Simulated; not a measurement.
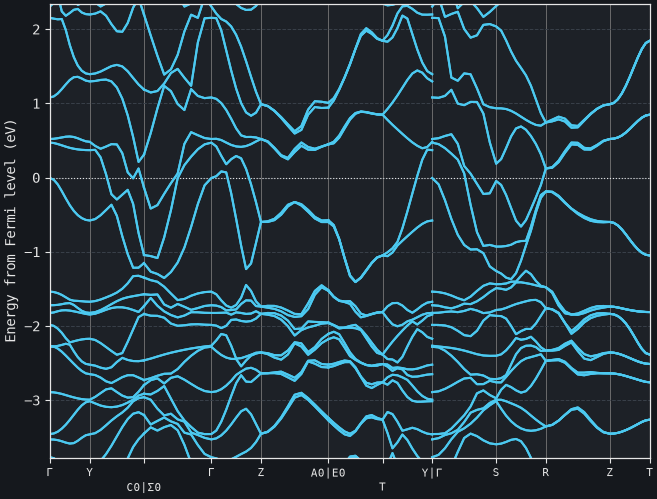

Band structure. Energies are counted from the Fermi level.

System: ZrNi, space group Cmcm, 4 atoms in the cell, CrB type.

```cif
data_structure
_symmetry_space_group_name_H-M 'Cmcm'
_symmetry_Int_Tables_number 63
_cell_length_a 3.2950
_cell_length_b 10.0182
_cell_length_c 4.0344
_cell_angle_alpha 90.000
_cell_angle_beta 90.000
_cell_angle_gamma 90.000
_cell_volume 133.18
loop_
_atom_site_label
_atom_site_type_symbol
_atom_site_symmetry_multiplicity
_atom_site_Wyckoff_symbol
_atom_site_fract_x
_atom_site_fract_y
_atom_site_fract_z
_atom_site_occupancy
Zr1 Zr 4 c 0.50000 0.63704 0.25000 1
Ni1 Ni 4 c 0.50000 0.91776 0.25000 1
```

Computed with an electronic-structure code: DFT LDA, spin-orbit coupling, plane waves, PAW, 8×8×6 k mesh, 420 eV cutoff, Gaussian smearing of 0.05 eV.

Metal, semiconductor or insulator?

Answer. A metal: bands cross the Fermi level along this path.

By band count a gap could open at this filling. What closes it?

Answer. The last band that the electron count would fill rises to 0.47 eV above the Fermi level at Γ, leaving holes there, and the next band dips to 0.66 eV below it between S and R, holding electrons: an overlap of 1.13 eV.

The cell is at −8 GPa in this functional.

Cost: the LDA single point with spin-orbit coupling behind this (4 atoms in its input) took 2.4 min on 4 threads of Arm Neoverse V2, with a peak memory of 1.9 GiB. The command was `dft run input.yaml --threads 4 --pin off --max-ram 9216MiB --backend cpu --events-out ev --progress --plain --runs-dir out`. The host was shared, and the program was a development build.
